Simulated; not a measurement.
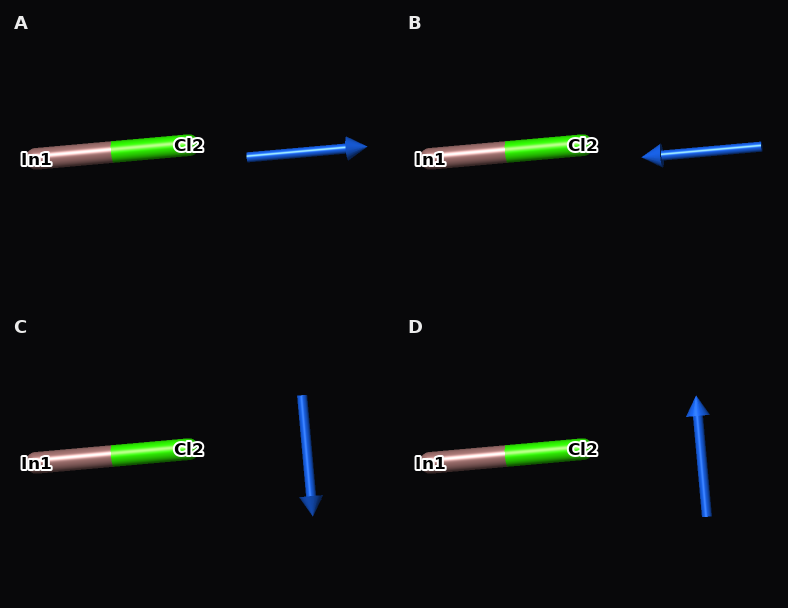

The same molecule four times, each with an arrow. The computed structure is the end point of a PBE0-D4/def2-TZVP optimisation. Method: RKS PBE0-D4/def2-TZVP, core potentials on In.

> Which arrow points along the dipole moment, from the negative to the positive end?

B. The dipole moment is 3.48 D; it points from the side of Cl2 to the side of In1 (the outermost atoms at the two ends).

The PBE0-D4/def2-TZVP vibrational analysis behind this (2 atoms in its input) took 12 s (wall time) on 2 threads of Arm Neoverse V2. The host was shared with other jobs. The program was a development build.
